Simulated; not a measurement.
# States layer by layer in SrHfO₃ (001), HfO₂ faces, 6 units

The density of states of SrHfO₃ (001), HfO₂ faces, 6 units, projected onto the atoms of each layer (PBEsol, 6 × 6 k-points in the plane). Symbols along the top name the layers, the dashed line is the valence edge. The brightest or darkest 1 % of values share one colour.

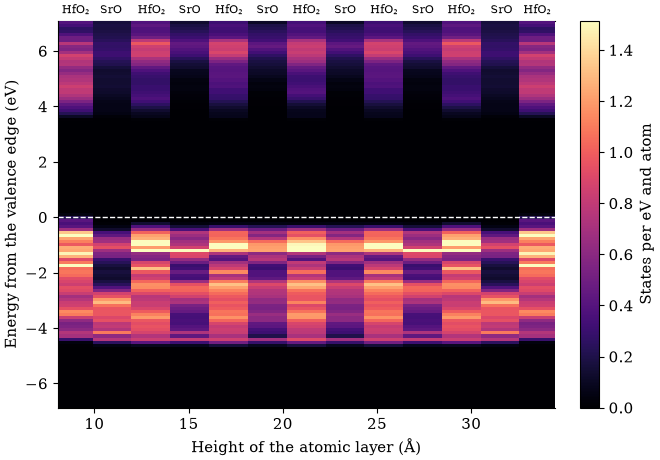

On this mesh of k-points the gap is 3.38 eV, and no layer has states in it. In the top 1 eV of the valence band the HfO₂ layers at 9.0 and 33.5 Å have the most states per atom (0.85 per eV), in the lowest 1 eV of the conduction band the HfO₂ layers at 9.0 and 33.5 Å (0.30). Spin–orbit coupling is left out.

Values given without a source come from calculations.

Measured cost: 1.8 min on 4 threads of Arm Neoverse V1, shared host (SCF and DOS, PBEsol, Sr6Hf7O20, 33 atoms, k-mesh 6×6×1, cutoff 420 eV).
